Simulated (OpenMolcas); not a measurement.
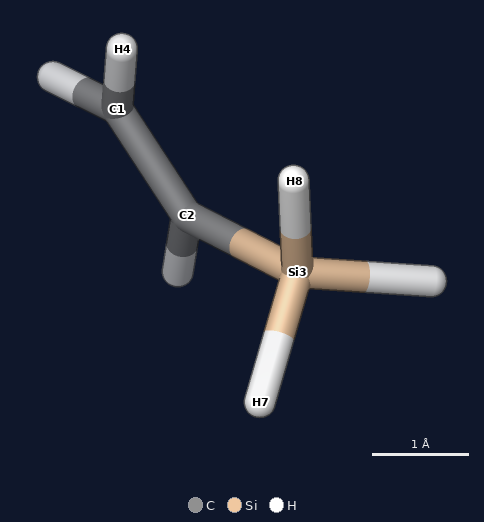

*The input geometry (stick view, seen at a tilt; atoms are numbered from 1 in the order of the input).*

Bond lengths as drawn: C–C 1.33 Å, C–H 1.09 Å, C–Si 1.86 Å and H–Si 1.49 Å.

## C2H6Si: excited-state calculation (part 1 of 3)

C2H6Si, computed with MC-PDFT (ftrevPBE)/ANO-R1, sfX2C (OpenMolcas 26.06).

The geometry comes from this level: PBE0-D4/def2-TZVP.

## Input
```
&GATEWAY
Coord
9
angstrom
C       -0.713700       0.870200      -1.048300
C       -0.071300       0.712500       0.105600
Si       0.560600      -0.932000       0.700100
H       -0.905700       0.033000      -1.713900
H       -1.076700       1.838600      -1.381500
H        0.089400       1.592000       0.727600
H        2.035800      -0.893900       0.893800
H        0.223400      -1.972400      -0.307300
H       -0.053200      -1.294300       2.006700
Basis=ANO-R1
Group=NoSym
RICD
&SEWARD
&RASSCF
FileOrb=$CurrDir/step2.RasOrb
Spin=1
Nactel=2 0 0
Inactive=15
Ras2=2
CIRoot=3 3 1
OrbListing=Few
OrbAppear=Compact
&MCPDFT
KSDFT=FT:revPBE
```

Launch command:
```bash
export MOLCAS_MEM=1860
pymolcas step5.input > step5.log
```

## The program's output
```
--- Start Module: gateway ---

                                              &GATEWAY

                       available to each process: 1.9 GB of memory, 1 thread

++    Symmetry information:
      ---------------------

                    Character Table for C1

                             E
                    a        1  x, y, xy, Rz, z, xz, Ry, yz, Rx, I
--

++    Basis set information:
      ----------------------

      Basis set label: C.ANO-R...3S2P1D.

      Electronic valence basis set:
      ------------------
      Associated Effective Charge   6.000000 au
      Associated Actual Charge      6.000000 au
      Nuclear Model: Finite nucleus - Gaussian distribution
        Gaussian exponent, Xi/bohr**(-2):  6.80775E+08

      Shell  nPrim  nBasis  Cartesian Spherical Contaminant
         s      12       3        X
         p       7       2        X
         d       3       1                 X

      Basis set label: SI.ANO-R...4S3P1D.

      Electronic valence basis set:
      ------------------
      Associated Effective Charge  14.000000 au
      Associated Actual Charge     14.000000 au
      Nuclear Model: Finite nucleus - Gaussian distribution
        Gaussian exponent, Xi/bohr**(-2):  4.34677E+08

      Shell  nPrim  nBasis  Cartesian Spherical Contaminant
         s      16       4        X
         p      11       3        X
         d       7       1                 X

      Basis set label: H.ANO-R...2S1P.

      Electronic valence basis set:
      ------------------
      Associated Effective Charge   1.000000 au
      Associated Actual Charge      1.000000 au
      Nuclear Model: Finite nucleus - Gaussian distribution
        Gaussian exponent, Xi/bohr**(-2):  2.12482E+09

      Shell  nPrim  nBasis  Cartesian Spherical Contaminant
         s       7       2        X
         p       4       1        X
--

++    Molecular structure info:
      -------------------------

                    ************************************************
                    **** Cartesian Coordinates / bohr, angstrom ****
                    ************************************************

     Center  Label                x              y              z                     x              y              z
        1      C1              -1.348698       1.644440      -1.981000             -0.713700       0.870200      -1.048300
        2      C2              -0.134737       1.346430       0.199555             -0.071300       0.712500       0.105600
        3      SI3              1.059380      -1.761225       1.322997              0.560600      -0.932000       0.700100
        4      H4              -1.711525       0.062361      -3.238802             -0.905700       0.033000      -1.713900
        5      H5              -2.034668       3.474450      -2.610657             -1.076700       1.838600      -1.381500
        6      H6               0.168942       3.008444       1.374965              0.089400       1.592000       0.727600
        7      H7               3.847104      -1.689226       1.689037              2.035800      -0.893900       0.893800
        8      H8               0.422165      -3.727296      -0.580713              0.223400      -1.972400      -0.307300
        9      H9              -0.100533      -2.445873       3.792113             -0.053200      -1.294300       2.006700

                    ***************************************
                    *    InterNuclear Distances / bohr    *
                    ***************************************

               1 C1            2 C2            3 SI3           4 H4            5 H5            6 H6
    1 C1       0.000000
    2 C2       2.513430        0.000000
    3 SI3      5.321070        3.513625        0.000000
    4 H4       2.053456        3.994670        5.640336        0.000000
    5 H5       2.053281        4.004435        7.242863        3.484443        0.000000
    6 H6       3.927625        2.058179        4.852352        5.788126        4.578017        0.000000
    7 H7       7.181842        5.223871        2.812574        7.632170        8.930071        5.974582
    8 H8       5.826860        5.163492        2.809909        5.097015        7.875395        7.018475
    9 H9       7.184525        5.223907        2.812593        7.636773        8.932333        5.972001

               7 H7            8 H8            9 H9
    7 H7       0.000000
    8 H8       4.586470        0.000000
    9 H9       4.536440        4.586597        0.000000

                    *******************************************
                    *    InterNuclear Distances / angstrom    *
                    *******************************************

               1 C1            2 C2            3 SI3           4 H4            5 H5            6 H6
    1 C1       0.000000
    2 C2       1.330050        0.000000
    3 SI3      2.815789        1.859330        0.000000
    4 H4       1.086642        2.113888        2.984737        0.000000
    5 H5       1.086549        2.119056        3.832758        1.843888        0.000000
    6 H6       2.078409        1.089141        2.567754        3.062944        2.422582        0.000000
    7 H7       3.800467        2.764354        1.488350        4.038770        4.725590        3.161613
    8 H8       3.083442        2.732402        1.486940        2.697224        4.167480        3.714017
    9 H9       3.801887        2.764372        1.488360        4.041206        4.726787        3.160247

               7 H7            8 H8            9 H9
    7 H7       0.000000
    8 H8       2.427055        0.000000
    9 H9       2.400581        2.427122        0.000000

                    **************************************
                    *    Valence Bond Angles / degree    *
                    **************************************
                          Atom centers                 Phi
                      2 C2       1 C1       4 H4       121.69
                      2 C2       1 C1       5 H5       122.21
                      4 H4       1 C1       5 H5       116.09
                      1 C1       2 C2       6 H6       118.10
                      7 H7       3 SI3      8 H8       109.32
                      7 H7       3 SI3      9 H9       107.50
                      8 H8       3 SI3      9 H9       109.32

           ***************************************************************
           *              Valence Dihedral Angles / degree               *
           ***************************************************************
                    Atom centers                       Phi1     Phi2     Theta
           4 H4       1 C1       2 C2       6 H6        121.69   118.10  -180.00
           5 H5       1 C1       2 C2       6 H6        122.21   118.10     0.00
--

            Nuclear Potential Energy             98.32190834 au

--- Stop Module: gateway /rc=_RC_ALL_IS_WELL_ ---

--- Start Module: seward ---

                                              &SEWARD

                       available to each process: 1.9 GB of memory, 1 thread

               SEWARD will generate:
                  Multipole Moment integrals up to order  2
                  Kinetic Energy integrals
                  Nuclear Attraction integrals (finite nuclei - Gaussian type)
                  One-Electron Hamiltonian integrals
                  Velocity integrals
                  Relativistic X2C integrals
                  Orbital angular momentum around (  0.2143  -0.2535   0.2769 )
                  Velocity quadrupole around (  0.2143  -0.2535   0.2769 )
                  Atomic mean-field integrals
                  RI decomposed two-electron repulsion integrals stored Cholesky style
                   - acCD auxiliary basis
                   - CD Threshold:   1.00E-04

                   Integrals are discarded if absolute value <: 1.00E-14
                   Integral cutoff threshold is set to       <: 1.00E-16

            Nuclear Potential Energy             98.32190834 au

      Basis set specifications :
      Symmetry species         a
      Basis functions           76

--- Stop Module: seward /rc=_RC_ALL_IS_WELL_ ---
--- Module seward spent 2 seconds ---

--- Start Module: rasscf ---

                                              &RASSCF

                       available to each process: 1.9 GB of memory, 1 thread

      Header of the ONEINT file:
      --------------------------

      OrdInt status: non-squared

      Cartesian coordinates in angstrom:
      -----------------------------------------------------
      No.  Label        X            Y            Z
      -----------------------------------------------------
       1   C1        -0.71370000   0.87020000  -1.04830000
       2   C2        -0.07130000   0.71250000   0.10560000
       3   SI3        0.56060000  -0.93200000   0.70010000
       4   H4        -0.90570000   0.03300000  -1.71390000
       5   H5        -1.07670000   1.83860000  -1.38150000
       6   H6         0.08940000   1.59200000   0.72760000
       7   H7         2.03580000  -0.89390000   0.89380000
       8   H8         0.22340000  -1.97240000  -0.30730000
       9   H9        -0.05320000  -1.29430000   2.00670000
      -----------------------------------------------------
      Nuclear repulsion energy =   98.32190834

++    Wave function specifications:
      -----------------------------

      Number of closed shell electrons          30
      Number of electrons in active shells       2
      Max number of holes in RAS1 space          0
      Max nr of electrons in RAS3 space          0
      Number of inactive orbitals               15
      Number of active orbitals                  2
      Number of secondary orbitals              59
      Spin quantum number                      0.0
      State symmetry                             1
--

++    Orbital specifications:
      -----------------------

      Symmetry species                           1
                                                 a
      Frozen orbitals                            0
      Inactive orbitals                         15
      Active orbitals                            2
      RAS1 orbitals                              0
      RAS2 orbitals                              2
      RAS3 orbitals                              0
      Secondary orbitals                        59
      Deleted orbitals                           0
      Number of basis functions                 76
--

++    CI expansion specifications:
      ----------------------------

      Number of CSFs                             3
      Number of spin combinations                3
      Number of determinants                     4
      Number of root(s) required                 3
      Root chosen for geometry opt.              3
      CI roots used                              1     2     3
      weights                                0.333 0.333 0.333
      highest root included in the CI            3
      max. size of the explicit Hamiltonian      3
--

++    Optimization specifications:
      ----------------------------

      RASSCF algorithm: LK RI/DF
      Maximum number of macro iterations       200
      Maximum number of SX iterations          100
      Threshold for RASSCF energy            1.000E-08
      Threshold for max MO rotation          1.000E-01
      Threshold for max BLB element          1.000E-04
      Level shift parameter                  5.000E-01
      Make Quasi-Newton update
--

      The MO-coefficients are taken from the file:
      step2.RasOrb
      Title: RASSCF average (pseudo-natural) orbitals

      Total molecular charge    0.00

      ************************************************************************************************************************
      *                                            Wave function control section                                             *
      ************************************************************************************************************************

                                         RASSCF iterations: Energy and convergence statistics
                                         ----------------------------------------------------

          iter iter root      energy       change     param      element    value   shift minimum  type update hh:mm:ss
 Nr of preliminary CI iterations:   1
        1   1    3    0  -368.51482518    0.00E+00   5.92E-06   15  17 1  3.86E-06   0.26   0.00    SX    NO    0:00:00
        2   1    3    0  -368.51482518   -1.54E-10   5.90E-06   15  17 1  3.85E-06   0.26   0.00    SX    NO    0:00:00
        3   1    3    0  -368.51482518   -1.13E-10   5.88E-06   15  17 1  3.83E-06   0.26   0.00    SX    NO    0:00:00
        4   1    3    0  -368.51482518   -1.05E-10   5.85E-06   15  17 1  3.81E-06   0.26   0.00    SX    NO    0:00:00
      Convergence after  4 iterations
        5   1    3    0  -368.51482518   -9.95E-11   5.85E-06   15  17 1  3.80E-06   0.26   0.00    SX    NO    0:00:00

      ************************************************************************************************************************
                                                      Wave function printout:
                       occupation of active orbitals, and spin coupling of open shells (u,d: Spin up or down)
      ************************************************************************************************************************

      Note: transformation to natural orbitals
      has been made, which may change the order of the CSFs.

      printout of CI-coefficients larger than  0.05 for root  1
      energy=    -368.808757
      conf/sym  11     Coeff  Weight
             1  20   0.55263 0.30540
             2  ud   0.79405 0.63052
             3  02   0.25313 0.06407

      printout of CI-coefficients larger than  0.05 for root  2
      energy=    -368.462660
      conf/sym  11     Coeff  Weight
             1  20  -0.66723 0.44519
             2  ud   0.23954 0.05738
             3  02   0.70529 0.49743
```

Time and hardware: the OpenMolcas run behind this (9 atoms in its input) took 11 s (wall time) on one thread of Intel Xeon Platinum 8259CL (Skylake/Cascade Lake). The host was shared with other jobs, which can slow a run.
